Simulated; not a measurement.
# Bi₂Te₃ quintuple layer, 1 layers from above and from the side

Bi₂Te₃ quintuple layer, 1 layers; a = 4.440 Å in the plane. The picture shows the structure after relaxing the atoms with PBEsol with D3(BJ) dispersion.

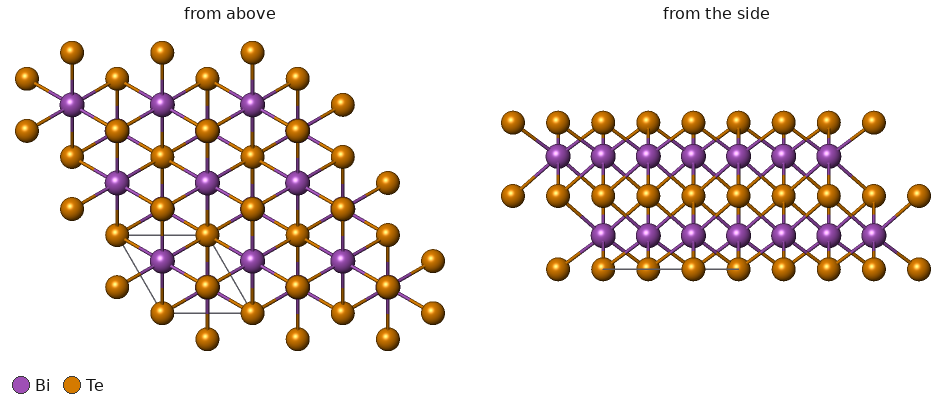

From bottom to top the planes hold Te, Bi, Te, Bi, Te, and the layer measures 7.21 Å from the lowest to the highest nuclei. Around each Bi lie six Te, at the corners of an octahedron, 3.05–3.22 Å away. Seen from above, the upper and lower neighbours of Bi show at different places, turned by about 60°, which tells the octahedron from a prism.

The run (relaxation of atoms, PBEsol-D3(BJ), Bi2Te3, 5 atoms, k-mesh 12×12×1, cutoff 420 eV) took 24 s on 4 threads of Intel Xeon Platinum 8259CL at 2.50GHz (Skylake/Cascade Lake), shared host.
